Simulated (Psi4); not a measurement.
# C2H5BN (SMILES B[N]C=C): a chain of runs

Aim: a geometry optimisation (doublet C2H5BN, UMP2/def2-SVPD), then the energy (singlet C2H5BN+, MP2/def2-SVPD), then a structure relaxation (singlet C2H5BN+, MP2/def2-SVPD), then a single-point energy (singlet C2H5BN−, MP2/def2-SVPD), then a structure relaxation (singlet C2H5BN−, MP2/def2-SVPD) of C2H5BN. 

The results are computed with Psi4 1.11.

## Step 1: The molecule

C2H5BN: 9 atoms, total charge 0, spin state doublet. As SMILES, `B[N]C=C`. Geometry: relaxed at PBE0-D4/def2-TZVP. The run starts from this shape.

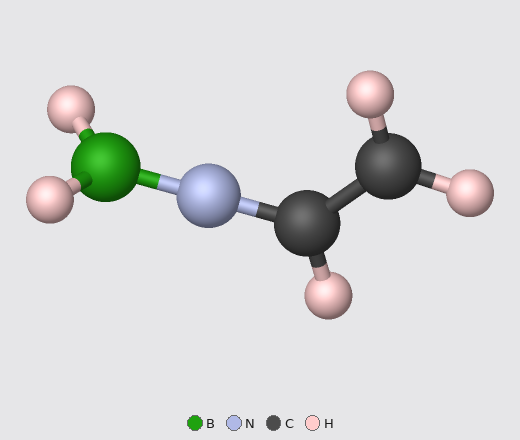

The structure, seen from a chosen angle (boron green, nitrogen light blue, carbon dark grey, hydrogen pink).

## Step 2: A geometry optimisation at UMP2/def2-SVPD (density fitting, density fitting for correlation) (run 1)

run.py

```python
import psi4

psi4.set_memory('1600 MB')
psi4.set_num_threads(1)
psi4.set_output_file('psi4.out', False)

molecule = psi4.geometry("""
0 2
B     -1.63385721     3.16491331    -0.20862576
N     -0.91916279     0.73264682    -0.20068891
C     -0.23848344    -1.59568474    -0.19294104
C      2.19397203    -2.40108601     0.40118886
H     -2.45834472     4.08936733     1.69470639
H     -1.43411316     4.37830646    -2.11781607
H     -1.64670734    -3.02696331    -0.67954551
H      2.66564767    -4.39040071     0.37870112
H      3.63847868    -1.03840451     0.89251765
units au
symmetry c1
""")

psi4.set_options({
    'basis': 'def2-SVPD',
    'reference': 'uhf',
    'num_frozen_docc': 4,
})

energy_value, wavefunction = psi4.optimize("mp2", molecule=molecule, return_wfn=True)
print(f'total energy {energy_value:.8f} hartree = {energy_value * 27.211386:.5f} eV')
print(molecule.to_string(dtype='xyz', units='Angstrom'))
```

Run with:

```sh
python run.py
```

psi4.out:

```text
Psi4 1.11 release

gradient() will perform analytic gradient computation.
    For method 'MP2', SCF Algorithm Type (re)set to DISK_DF.

   => Loading Basis Set <=

    Name: DEF2-SVPD
    Role: ORBITAL
    Keyword: BASIS

         ---------------------------------------------------------
                                   SCF
                              UHF Reference
                        1 Threads,   1525 MiB Core
         ---------------------------------------------------------

  ==> Geometry <==

    Molecular point group: c1
    Full point group: C1

    Geometry (in Bohr), charge = 0, multiplicity = 2:

       Center              X                  Y                   Z               Mass
    ------------   -----------------  -----------------  -----------------  -----------------
         B           -1.511345773683     3.217575042521    -0.163516378821    11.009305360000
         N           -0.796651353683     0.785308552521    -0.155579528821    14.003074004430
         C           -0.115972003683    -1.543023007479    -0.147831658821    12.000000000000
[... 5 lines of this table left out ...]
         H            3.760990116317    -0.985742777479     0.937627031179     1.007825032230

  Running in c1 symmetry.

  Rotational constants: A =      1.30357  B =      0.15539  C =      0.14409 [cm^-1]
  Rotational constants: A =  39080.00729  B =   4658.50952  C =   4319.65392 [MHz]
  Nuclear repulsion =   97.116740959233283

  Charge       = 0
  Multiplicity = 2
  Electrons    = 29
  Nalpha       = 15
  Nbeta        = 14

  ==> Algorithm <==

  SCF Algorithm Type is DISK_DF.
  DIIS enabled.
  MOM disabled.
  Fractional occupation disabled.
  Guess Type is SAD.
  Energy threshold   = 1.00e-10
  Density threshold  = 1.00e-10
  Integral threshold = 1.00e-12

  ==> Primary Basis <==

  Basis Set: DEF2-SVPD
    Blend: DEF2-SVPD
    Number of shells: 52
    Number of basis functions: 120
    Number of Cartesian functions: 128
    Spherical Harmonics?: true
    Max angular momentum: 2

   => Loading Basis Set <=

    Name: (DEF2-SVPD AUX)
    Role: JKFIT
    Keyword: DF_BASIS_SCF

  ==> Integral Setup <==

  ==> DiskDFJK: Density-Fitted J/K Matrices <==

    J tasked:                  Yes
    K tasked:                  Yes
    wK tasked:                  No
    Integrals threads:           1
    Memory [MiB]:             1144
    Algorithm:                Core
    Integral Cache:           SAVE
    Schwarz Cutoff:          1E-12
    Fitting Condition:       1E-10

   => Auxiliary Basis Set <=

  Basis Set: (DEF2-SVPD AUX)
    Blend: DEF2-UNIVERSAL-JKFIT
    Number of shells: 130
    Number of basis functions: 392
    Number of Cartesian functions: 460
    Spherical Harmonics?: true
    Max angular momentum: 4

  Minimum eigenvalue in the overlap matrix is 6.7274095950E-05.
  Reciprocal condition number of the overlap matrix is 7.4422471972E-06.
    Using symmetric orthogonalization.

  ==> Pre-Iterations <==

  SCF Guess: Superposition of Atomic Densities via on-the-fly atomic UHF (no occupation information).

   -------------------------
    Irrep   Nso     Nmo
   -------------------------
     A        120     120
   -------------------------
    Total     120     120
   -------------------------

  ==> Iterations <==

                           Total Energy        Delta E     RMS |[F,P]|

   @DF-UHF iter SAD:  -156.58398717770879   -1.56584e+02   0.00000e+00
   @DF-UHF iter   1:  -157.52975935786336   -9.45772e-01   2.88061e-03 DIIS/ADIIS
   @DF-UHF iter   2:  -157.60484546679157   -7.50861e-02   1.72045e-03 DIIS/ADIIS
   @DF-UHF iter   3:  -157.62863497520854   -2.37895e-02   5.70109e-04 DIIS/ADIIS
   @DF-UHF iter   4:  -157.63655723978414   -7.92226e-03   3.19430e-04 DIIS/ADIIS
   @DF-UHF iter   5:  -157.63974373777680   -3.18650e-03   1.88702e-04 DIIS/ADIIS
   @DF-UHF iter   6:  -157.64148330601620   -1.73957e-03   8.18466e-05 DIIS
   @DF-UHF iter   7:  -157.64178902584598   -3.05720e-04   3.87519e-05 DIIS
   @DF-UHF iter   8:  -157.64186529612365   -7.62703e-05   2.06552e-05 DIIS
   @DF-UHF iter   9:  -157.64188887547752   -2.35794e-05   1.08886e-05 DIIS
   @DF-UHF iter  10:  -157.64189487183518   -5.99636e-06   5.29653e-06 DIIS
   @DF-UHF iter  11:  -157.64189629118783   -1.41935e-06   2.26030e-06 DIIS
   @DF-UHF iter  12:  -157.64189653380143   -2.42614e-07   9.14642e-07 DIIS
   @DF-UHF iter  13:  -157.64189657393302   -4.01316e-08   4.13260e-07 DIIS
   @DF-UHF iter  14:  -157.64189658269919   -8.76616e-09   1.83728e-07 DIIS
   @DF-UHF iter  15:  -157.64189658447779   -1.77860e-09   6.52204e-08 DIIS
   @DF-UHF iter  16:  -157.64189658466549   -1.87697e-10   2.64572e-08 DIIS
   @DF-UHF iter  17:  -157.64189658468882   -2.33342e-11   1.12590e-08 DIIS
   @DF-UHF iter  18:  -157.64189658469209   -3.26850e-12   4.75883e-09 DIIS
   @DF-UHF iter  19:  -157.64189658469274   -6.53699e-13   1.96907e-09 DIIS
   @DF-UHF iter  20:  -157.64189658469280   -5.68434e-14   8.20738e-10 DIIS
   @DF-UHF iter  21:  -157.64189658469303   -2.27374e-13   3.43651e-10 DIIS
   @DF-UHF iter  22:  -157.64189658469294    8.52651e-14   1.15531e-10 DIIS
   @DF-UHF iter  23:  -157.64189658469286    8.52651e-14   3.98420e-11 DIIS
  Energy and wave function converged.

  ==> Post-Iterations <==

   @Spin Contamination Metric:   2.057385809E-01
   @S^2 Expected:                7.500000000E-01
   @S^2 Observed:                9.557385809E-01
   @S   Expected:                5.000000000E-01
   @S   Observed:                5.000000000E-01

    Orbital Energies [Eh]
    ---------------------

    Alpha Occupied:

[... 69 lines left out ...]
 Dipole X            :         -1.0844132            1.4472987            0.3628855
[... 145 lines left out ...]
	Warning: cc_lambda option is changed to TRUE
[... 238 lines left out ...]
                           Total Energy        Delta E     RMS |[F,P]|
[... 11 lines left out ...]
   @DF-UHF iter  10:  -157.64204264443157   -2.85814e-09   1.43433e-07 DIIS
[... 10 lines left out ...]
   @DF-UHF iter  21:  -157.64204264578169    3.41061e-13   6.12668e-11 DIIS
[... 23 lines left out ...]
    Two-Electron Energy =                 148.5922733333105441
[... 153 lines left out ...]
  RMS_MOGRAD_CONVERGENCE        => (empty)
[... 150 lines left out ...]
	   Step    Total Energy     Delta E     Max Force     RMS Force      Max Disp      RMS Disp
[... 83 lines left out ...]
   @DF-UHF iter   8:  -157.64092357424911   -4.88538e-08   5.26215e-07 DIIS
[... 10 lines left out ...]
   @DF-UHF iter  19:  -157.64092359378236   -1.70530e-13   3.24663e-10 DIIS
[... 23 lines left out ...]
    Nuclear Repulsion Energy =             96.6220424753882270
[... 101 lines left out ...]
  MBIS_D_CONVERGENCE            => (empty)
[... 197 lines left out ...]
	                                 ==> Convergence Check <==
[... 88 lines left out ...]
   @DF-UHF iter   6:  -157.64026458489573   -5.96281e-06   4.18618e-06 DIIS
[... 10 lines left out ...]
   @DF-UHF iter  17:  -157.64026572829130    2.84217e-13   7.09728e-10 DIIS
[... 14 lines left out ...]
    Final Occupation by Irrep:
[... 108 lines left out ...]
  LS_THC_WEIGHTS_TOLERANCE      => (empty)
[... 111 lines left out ...]
	DF-SCS(N)-MP2 Total Energy (a.u.)  :  -157.84844550409957
[... 176 lines left out ...]
   @DF-UHF iter   4:  -157.64165530098046   -2.28983e-05   1.46211e-05 DIIS
[... 10 lines left out ...]
   @DF-UHF iter  15:  -157.64167349754655   -9.37916e-13   2.66282e-09 DIIS
[... 13 lines left out ...]
   @S   Observed:                5.000000000E-01
[... 93 lines left out ...]
  E_CONVERGENCE                 => 1e-08           !
[... 127 lines left out ...]
	DF-SOS-MP2 Total Energy (a.u.)     :  -158.13248401000399
[... 176 lines left out ...]
   @DF-UHF iter   3:  -157.64154817563997   -1.97834e-06   4.58353e-06 DIIS
[... 10 lines left out ...]
   @DF-UHF iter  14:  -157.64154906353161   -5.40012e-13   1.35484e-09 DIIS
[... 13 lines left out ...]
   @S   Observed:                5.000000000E-01
[... 93 lines left out ...]
  E_CONVERGENCE                 => 1e-08           !
[... 170 lines left out ...]
   @DF-UHF iter   0:  -157.64117297369688   -1.57641e+02   1.18912e-04
[... 10 lines left out ...]
   @DF-UHF iter  11:  -157.64170569854056   -9.29390e-12   6.66396e-09 DIIS
[... 13 lines left out ...]
   @S^2 Observed:                9.463910743E-01
[... 43 lines left out ...]
 Dipole Z            :         -0.2580524            0.2957744            0.0377220
[... 145 lines left out ...]
	For this energy convergence, default residual convergence is:     3.16e-07
[... 208 lines left out ...]
   @DF-UHF iter   1:  -157.64170607740274   -3.89383e-04   4.46113e-06 DIIS
[... 10 lines left out ...]
   @DF-UHF iter  12:  -157.64170641244615   -2.55795e-13   5.96368e-10 DIIS
[... 20 lines left out ...]
  @DF-UHF Final Energy:  -157.64170641244601
[... 103 lines left out ...]
  MAX_MOGRAD_CONVERGENCE        => (empty)
[... 111 lines left out ...]
	DF-MP2 Total Energy (a.u.)         :  -158.13735111571444
[... 175 lines left out ...]
   @DF-UHF iter   5:  -157.64171200491978   -6.51028e-09   2.72212e-07 DIIS
[... 10 lines left out ...]
   @DF-UHF iter  16:  -157.64171201048151    1.42109e-13   1.19211e-10 DIIS
[... 23 lines left out ...]
    One-Electron Energy =                -402.8909506320938476
[... 131 lines left out ...]
  PCG_CONVERGENCE               => (empty)
[... 168 lines left out ...]
	Measures of convergence in internal coordinates in au.
[... 87 lines left out ...]
   @DF-UHF iter   7:  -157.64170103340632   -7.35639e-10   6.63470e-08 DIIS
[... 10 lines left out ...]
  Energy and wave function converged.
[... 59 lines left out ...]
    Total Energy =                       -157.6417010338020930
[... 153 lines left out ...]
  R_CONVERGENCE                 => (empty)
[... 15 lines left out ...]
	Warning: cc_lambda option is changed to TRUE
	For this residual convergence, default PCG convergence is:     1.00e-07
	For this energy convergence, default residual convergence is:     3.16e-07

 ==============================================================================
 ==============================================================================
 ==============================================================================

                       DF-MP2

 ==============================================================================
 ==============================================================================
 ==============================================================================

	MO spaces...

	 FC   AOCC   BOCC  AVIR   BVIR   FV
	------------------------------------------
	  4    11    10   105    106     0
	Reading DF integrals from disk ...
	Number of basis functions in the DF-HF basis: 392
	Number of basis functions in the DF-CC basis: 371

	Minimum required memory for amplitudes:     30.53 MB

	Computing DF-MP2 energy using SCF MOs (Canonical DF-MP2)...
	=======================================================================
	Nuclear Repulsion Energy (a.u.)    :    96.68309618982131
	DF-HF Energy (a.u.)                :  -157.64170103380209
	REF Energy (a.u.)                  :  -157.64170103380209
	Alpha-Alpha Contribution (a.u.)    :    -0.06381216996473
	Alpha-Beta Contribution (a.u.)     :    -0.37752239330903
	Beta-Beta Contribution (a.u.)      :    -0.05431710838443
	Scaled_SS Correlation Energy (a.u.):    -0.03937642611639
	Scaled_OS Correlation Energy (a.u.):    -0.45302687197084
	DF-SCS-MP2 Total Energy (a.u.)     :  -158.13410433188932
	DF-SOS-MP2 Total Energy (a.u.)     :  -158.13248014510384
	DF-SCS(N)-MP2 Total Energy (a.u.)  :  -157.84960856369662
	DF-MP2 Correlation Energy (a.u.)   :    -0.49565167165819
	DF-MP2 Total Energy (a.u.)         :  -158.13735270546027
	=======================================================================

	Computing unrelaxed response density matrices...

	Forming independent-pairs...
	Number of alpha independent-pairs:1575
	Number of beta independent-pairs :1484
	Computing the generalized Fock matrix (GFM)...
	Computing the orbital gradient...
	Forming effective orbital gradient...
	Solving orbital Z-vector equations...

	            PCG Solver
	   ------------------------------
	Iter     RMS Z Vector        RMS Residual
	----    ---------------    ---------------
	  1         2.73e-03         1.13e-03
	  2         7.62e-04         6.47e-04
	  3         5.35e-04         2.82e-04
[... 10 lines of this table left out ...]
	 14         3.22e-08         1.78e-08

	Computing the relaxed PDMs and GFM...

	total time  =          6 seconds =       0.10 minutes

	Forming Gamma^tilde...
	Backtransforming OPDM, TPDM, and GFM to the AO basis...

	total time  =          1 seconds =       0.02 minutes
    Molecular point group: c1
    Full point group: C1

    Geometry (in Bohr), charge = 0, multiplicity = 2:

       Center              X                  Y                   Z
    ------------   -----------------  -----------------  -----------------
         B           -1.511203844530     3.239940405433    -0.162832015907
         N           -0.801767518121     0.765857226602    -0.158476724767
         C           -0.135659228695    -1.533656060964    -0.150831266435
[... 5 lines of this table left out ...]
         H            3.776794924056    -0.971066056002     0.942834184162

  -Total gradient:
     Atom            X                  Y                   Z
    ------   -----------------  -----------------  -----------------
       1        0.000133905194     0.000100908279    -0.000030469193
       2       -0.000129370576    -0.000026185105    -0.000116680551
       3       -0.000084592158     0.000051297574     0.000317553642
[... 5 lines of this table left out ...]
       9       -0.000008387363     0.000005916618    -0.000010875752

    			-----------------------------------------

    			 OPTKING 3.0: for geometry optimizations

    			        with contributions from

    			-----------------------------------------

	                            ===> Fragment 1 <==

	 Z (Atomic Numbers)          Masses                          Geom
	       5.000000            11.009305         -1.51120384  3.23994041 -0.16283202
	       7.000000            14.003074         -0.80176752  0.76585723 -0.15847672
	       6.000000            12.000000         -0.13565923 -1.53365606 -0.15083127
[... 5 lines of this table left out ...]
	       1.000000             1.007825          3.77679492 -0.97106606  0.94283418

	 - Coordinate -           - BOHR/RAD -       - ANG/DEG -
	 R(1,2)           =         2.573792           1.361992
	 R(1,5)           =         2.278142           1.205541
	 R(1,6)           =         2.277978           1.205454
[... 23 lines of this table left out ...]
	 D(6,1,3,7)       =        -1.569566         -89.929482

	        --- Internal Coordinate Step in ANG or DEG, aJ/ANG or AJ/DEG ---
	-------------------------------------------------------------------------------
	           Coordinate      Previous         Force          Change          New
	           ----------      --------        ------          ------        ------
	               R(1,2)       1.36199       -0.00005       -0.00004       1.36195
	               R(1,5)       1.20554        0.00000        0.00001       1.20555
	               R(1,6)       1.20545        0.00017        0.00004       1.20549
[... 23 lines of this table left out ...]
	           D(6,1,3,7)     -89.92948       -0.00001       -0.04166     -89.97114
	-------------------------------------------------------------------------------

	                                 ==> Convergence Check <==

	Measures of convergence in internal coordinates in au.

	Criteria marked as inactive (o), active & met (*), and active & unmet ( ).

	----------------------------------------------------------------------------------------------
	   Step    Total Energy     Delta E     Max Force     RMS Force      Max Disp      RMS Disp
	----------------------------------------------------------------------------------------------
	  Convergence Criteria     1.00e-06 *    3.00e-04 *             o    1.20e-03 *             o
	----------------------------------------------------------------------------------------------
	    18    -158.13735271    2.35e-07 *    2.05e-04 *    5.65e-05 o    2.17e-03      5.06e-04 o  ~
	----------------------------------------------------------------------------------------------

Next Geometry in Ang
	Fragment 1 (Ang)

	    B  -0.8003509209   1.7144447472  -0.0862372315
	    N  -0.4230137285   0.4058136737  -0.0834292297
	    C  -0.0711848859  -0.8112307456  -0.0799637393
[... 5 lines of this table left out ...]
	    H   1.9992034561  -0.5147355322   0.4990590813

    Final optimized geometry and variables:
    Molecular point group: c1
    Full point group: C1

    Geometry (in Bohr), charge = 0, multiplicity = 2:

    B           -1.511203844530     3.239940405433    -0.162832015907
    N           -0.801767518121     0.765857226602    -0.158476724767
    C           -0.135659228695    -1.533656060964    -0.150831266435
[... 5 lines of this table left out ...]
    H            3.776794924056    -0.971066056002     0.942834184162

[set-up sections that repeat, and orbital energies of the middle runs, are left out above]
```

On the terminal:

```text
Optimizer: Optimization complete!
total energy -158.13735271 hartree = -4303.13655 eV
9
0 2 BC2H5N
B                    -0.799694635202     1.714502626484    -0.086166991985
N                    -0.424277098845     0.405274190945    -0.083862271169
C                    -0.071787772242    -0.811575836468    -0.079816468854
C                     1.237104876461    -1.246810972283     0.238856773643
H                    -1.233322412915     2.199727003407     0.928649911277
H                    -0.687908173299     2.353518565883    -1.102179862244
H                    -0.810912468359    -1.585246366234    -0.338829984782
H                     1.489097855791    -2.305224132587     0.226252912448
H                     1.998593803185    -0.513866026892     0.498926363699
```

Run time: 3.6 min. Hardware: 1 thread of Intel Xeon Platinum 8259CL at 2.50GHz (Skylake/Cascade Lake), shared host; peak memory 0.75 GiB.

The path in brief:

| step | energy from the first frame kept (eV) | largest force (eV/Å) |
| --- | --- | --- |
| 0 | 0.0000 | 1.3829 |
| 1 | -0.0187 | 0.5849 |
| 2 | -0.0023 | 0.6189 |
| 3 | -0.0091 | 1.2325 |
| 4 | -0.0223 | 0.0994 |
| 5 | -0.0203 | 0.1913 |
| 6 | -0.0225 | 0.0352 |
| 7 | -0.0204 | 0.1746 |
| 8 | -0.0221 | 0.0644 |
| 9 | -0.0222 | 0.0598 |
| 10 | -0.0225 | 0.0141 |
| 11 | -0.0218 | 0.1150 |
| 12 | -0.0225 | 0.0514 |
| 13 | -0.0225 | 0.0396 |
| 14 | -0.0226 | 0.0320 |
| 15 | -0.0226 | 0.0228 |
| 16 | -0.0227 | 0.0120 |
| 17 | -0.0226 | 0.0171 |

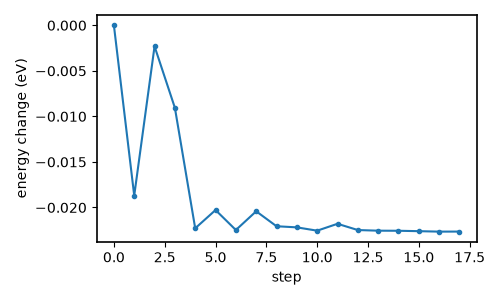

Energy along the run.

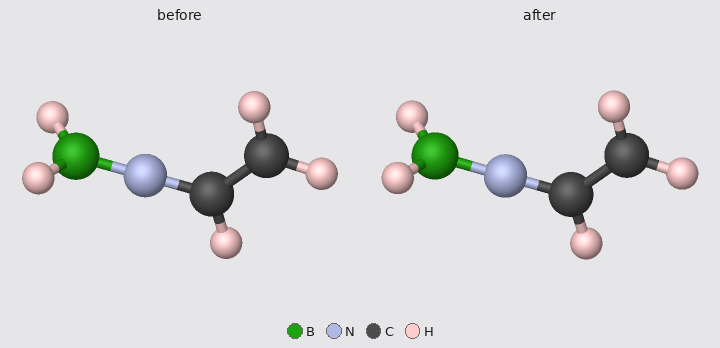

Before and after, at one scale.

After the run. Bond lengths: B1–N2 1.362 Å, N2–C3 1.267 Å, C3–C4 1.416 Å, B1–H5 1.206 Å, B1–H6 1.205 Å, C3–H7 1.101 Å, C4–H8 1.088 Å, C4–H9 1.088 Å. Angles: B1–N2–C3 179.8°, N2–C3–C4 123.6°, N2–B1–H5 119.0°, N2–B1–H6 119.0°, N2–C3–H7 119.2°, C4–C3–H7 117.2°, C3–C4–H8 120.7°, C3–C4–H9 119.6°, H5–B1–H6 122.0°, H8–C4–H9 119.7°.

## Step 3: The singlet cation: a single-point energy at MP2/def2-SVPD (density fitting, density fitting for correlation) (run 2)

job.in

```
memory 1.6 GB

molecule system {
  1 1
  B     -1.63371548     3.18727822    -0.20794168
  N     -0.92427828     0.71319587    -0.20358586
  C     -0.25817060    -1.58631737    -0.19594003
  C      2.21527869    -2.40879232     0.40626466
  H     -2.45315364     4.10422058     1.70978451
  H     -1.42246866     4.39484345    -2.12792799
  H     -1.65491443    -3.04834367    -0.68540556
  H      2.69147645    -4.40890490     0.38244655
  H      3.65428435    -1.02372700     0.89772573
  units au
  symmetry c1
}

set {
  basis def2-SVPD
  reference rhf
  num_frozen_docc 4
}

e, wfn = energy("mp2", return_wfn=True)
```

Run with:

```sh
psi4 job.in job.out -n 1
```

job.out (excerpt; [...] marks lines left out):

```text
[...]
  Running in c1 symmetry.
[...]
  Nuclear repulsion =   96.683092007048771
[...]
  Multiplicity = 1
[...]
  Nalpha       = 14
  Nbeta        = 14
[...]
    Number of basis functions: 120
[...]
   @DF-RHF iter   1:  -157.24419390679734   -6.99708e-01   2.21665e-03 DIIS/ADIIS
[...]
   @DF-RHF iter  12:  -157.31944254340723   -4.47358e-11   9.56130e-09 DIIS
[...]
    Orbital Energies [Eh]
    ---------------------
    Doubly Occupied:
       1A    -15.858228     2A    -11.602235     3A    -11.532033
       4A     -7.814240     5A     -1.466781     6A     -1.255496
       7A     -1.091108     8A     -0.969221     9A     -0.921089
      10A     -0.841254    11A     -0.769373    12A     -0.757939
      13A     -0.667566    14A     -0.640992
[...]
  @DF-RHF Final Energy:  -157.31944254340723
   => Energetics <=
    Nuclear Repulsion Energy =             96.6830920070487707
    One-Electron Energy =                -395.6299561667822786
    Two-Electron Energy =                 141.6274216163263020
    Total Energy =                       -157.3194425434072343
[...]
```

Wall time 3.6 s (1 thread of Intel Xeon Platinum 8259CL at 2.50GHz (Skylake/Cascade Lake), shared host); peak memory 0.23 GiB.

[end of part 1 of 3]
